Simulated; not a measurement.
**C2H4NS: rigid scan of one bond length in Python**

How does the energy of C2H4NS change as one bond is stretched? Wanted for C2H4NS: a rigid scan of one bond length. SMILES: CSC=[N].

Computed with an electronic-structure code, driven from Python. Level of theory: r2SCAN/def2-SVP.

### Step 1. Starting point

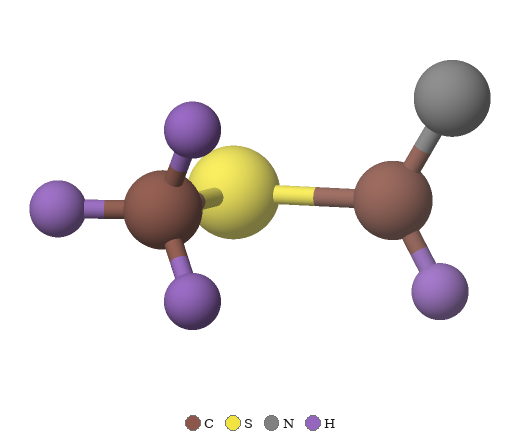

The starting structure, viewed from a chosen angle; carbon brown, sulfur yellow, nitrogen grey, hydrogen purple.

The script reads c2h4ns.xyz:

```xyz
8

C    -1.15320    0.12150    0.01960
S     0.13530    0.21260   -1.26120
C     1.45860   -0.18380   -0.11890
N     2.09790    0.75490    0.47290
H    -2.13940    0.33110   -0.44280
H    -1.17410   -0.89420    0.46730
H    -0.95900    0.87620    0.81030
H     1.73390   -1.21850    0.05280
```

### Step 2. The script

File run_scan.py:

```python
# -*- coding: utf-8 -*-
import dft as az
import matplotlib.pyplot as plt
import numpy as np


def main():
    c2h4ns = az.Crystal.molecule_from_extxyz('c2h4ns.xyz')

    symbols = [site.symbol for site in c2h4ns.cartesian_sites]
    start = np.array([site.position_ang for site in c2h4ns.cartesian_sites])
    axis = (start[2] - start[1]) / np.linalg.norm(start[2] - start[1])
    moving = [2, 3, 7]
    lengths, energies = [1.577, 1.649, 1.721, 1.793, 1.864, 1.936, 2.008, 2.115], []
    for length in lengths:
        xyz = start.copy()
        xyz[moving] += (length - np.linalg.norm(start[2] - start[1])) * axis
        point = az.Crystal.molecule()
        for symbol, place in zip(symbols, xyz):
            point = point.atom(symbol, place.tolist())
        setup = (
            point.calculation()
            .basis(gaussian='def2-SVP')
            .functional('r2scan')
            .spin('collinear', total=1)
        )
        report = setup.run().report
        energies.append(report['free_energy_ev'])
        print(f'r = {length:6.3f} A  E = {energies[-1]:.5f} eV  <S^2> = {abs(report["mean_field"]["state"]["spin_squared"]):.3f}')

    fit = np.polynomial.Polynomial.fit(lengths, np.array(energies) - min(energies), 4).convert()
    roots = [r.real for r in fit.deriv().roots() if abs(r.imag) < 1e-9 and fit.deriv(2)(r.real) > 0]
    r_e = min(roots, key=lambda r: abs(r - lengths[int(np.argmin(energies))]))
    print(f'minimum of the fit at {r_e:.4f} A, force constant {fit.deriv(2)(r_e):.2f} eV/A^2')
    plt.figure(figsize=(4.5, 3))
    plt.plot(lengths, np.array(energies) - min(energies), 'o-')
    plt.xlabel('bond length (A)')
    plt.ylabel('E - E(min) (eV)')
    plt.tight_layout()
    plt.savefig('scan.png', dpi=100)


if __name__ == '__main__':
    main()
```

### Step 3. The input behind the calls

The engine receives this input (first run):

```yaml
crystal:
  periodic: [false, false, false]
  atoms:
    - { symbol: C, position_ang: [-1.1532, 0.1215, 0.0196] }
    - { symbol: S, position_ang: [0.1353, 0.2126, -1.2612] }
    - { symbol: C, position_ang: [1.29949984570548, -0.13614088932037505, -0.25623855229398484] }
    - { symbol: "N", position_ang: [1.9387998457054803, 0.8025591106796249, 0.33556144770601515] }
    - { symbol: H, position_ang: [-2.1394, 0.3311, -0.4428] }
    - { symbol: H, position_ang: [-1.1741, -0.8942, 0.4673] }
    - { symbol: H, position_ang: [-0.959, 0.8762, 0.8103] }
    - { symbol: H, position_ang: [1.5747998457054802, -1.170840889320375, -0.08453855229398484] }
basis:
  gaussian:
    orbitals: def2-SVP
hamiltonian:
  xc: r2scan
magnetization:
  spin_polarized: true
  initial_magnetization: 1.0
```

### Step 4. Running it

Launch:

```
> python run_scan.py
```

What it wrote:

```text
r =  1.577 A  E = -14452.50790 eV  <S^2> = 0.767
r =  1.649 A  E = -14452.94967 eV  <S^2> = 0.767
r =  1.721 A  E = -14453.17847 eV  <S^2> = 0.767
r =  1.793 A  E = -14453.25885 eV  <S^2> = 0.767
r =  1.864 A  E = -14453.23878 eV  <S^2> = 0.768
r =  1.936 A  E = -14453.15206 eV  <S^2> = 0.770
r =  2.008 A  E = -14453.02417 eV  <S^2> = 0.772
r =  2.115 A  E = -14452.79782 eV  <S^2> = 0.779
minimum of the fit at 1.8092 A, force constant 17.83 eV/A^2
```

It took 49 s on 1 thread of Arm Neoverse V2, shared host; peak memory 0.28 GiB.

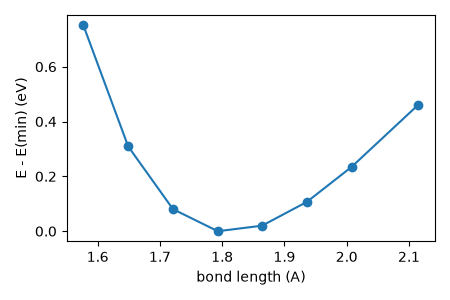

The script's own figure, scan.png.

### Step 5. Inputs of later runs

The engine's inputs for some of the other runs:

Run 3, against run 1:

```diff
@@ -6,2 +6,2 @@
-    - { symbol: C, position_ang: [1.29949984570548, -0.13614088932037505, -0.25623855229398484] }
-    - { symbol: "N", position_ang: [1.9387998457054803, 0.8025591106796249, 0.33556144770601515] }
+    - { symbol: C, position_ang: [1.4058059825359108, -0.1679853332405615, -0.16447289061379058] }
+    - { symbol: "N", position_ang: [2.045105982535911, 0.7707146667594384, 0.42732710938620944] }
@@ -11 +11 @@
-    - { symbol: H, position_ang: [1.5747998457054802, -1.170840889320375, -0.08453855229398484] }
+    - { symbol: H, position_ang: [1.681105982535911, -1.2026853332405614, 0.007227109386209428] }
```

Run 5, against run 1:

```diff
@@ -6,2 +6,2 @@
-    - { symbol: C, position_ang: [1.29949984570548, -0.13614088932037505, -0.25623855229398484] }
-    - { symbol: "N", position_ang: [1.9387998457054803, 0.8025591106796249, 0.33556144770601515] }
+    - { symbol: C, position_ang: [1.511373882305019, -0.19960863518907998, -0.07334449047304217] }
+    - { symbol: "N", position_ang: [2.150673882305019, 0.73909136481092, 0.5184555095269578] }
@@ -11 +11 @@
-    - { symbol: H, position_ang: [1.5747998457054802, -1.170840889320375, -0.08453855229398484] }
+    - { symbol: H, position_ang: [1.786673882305019, -1.23430863518908, 0.09835550952695782] }
```

Run 7, against run 1:

```diff
@@ -6,2 +6,2 @@
-    - { symbol: C, position_ang: [1.29949984570548, -0.13614088932037505, -0.25623855229398484] }
-    - { symbol: "N", position_ang: [1.9387998457054803, 0.8025591106796249, 0.33556144770601515] }
+    - { symbol: C, position_ang: [1.6176800191354495, -0.2314530791092664, 0.01842117120715192] }
+    - { symbol: "N", position_ang: [2.2569800191354497, 0.7072469208907336, 0.6102211712071519] }
@@ -11 +11 @@
-    - { symbol: H, position_ang: [1.5747998457054802, -1.170840889320375, -0.08453855229398484] }
+    - { symbol: H, position_ang: [1.8929800191354496, -1.2661530791092663, 0.19012117120715194] }
```

### Step 6. The runs side by side

The 8 runs, in the order started:

```csv
run,distance (Å),energy from run 4 (eV),<S²>,SCF cycles,CPU time (s)
1,1.58,0.7510,0.77,25,6.3
2,1.65,0.3092,0.77,24,6.2
3,1.72,0.0804,0.77,24,6.1
4,1.79,0.0000,0.77,24,6.1
5,1.86,0.0201,0.77,25,6.1
6,1.94,0.1068,0.77,21,5.3
7,2.01,0.2347,0.77,23,5.7
8,2.12,0.4610,0.78,28,6.3
```

### Step 7. Results

| quantity | value |
| --- | --- |
| bond length at the fit's minimum | 1.8092 Å |
| runs compared | 8 |
| range of energy | 0.751 eV |
| lowest point, distance (Å) | 1.79 |

What this shows: The lowest point, at 1.79, lies inside the range. The ends stand 0.751 and 0.461 eV above it. The distance scanned is the script's pair 1, 2. The rest of the molecule is held rigid at a force-field or estimated start geometry, and the basis set is modest; single-reference methods fail as a bond breaks. The species is open-shell (spin multiplicity 2).
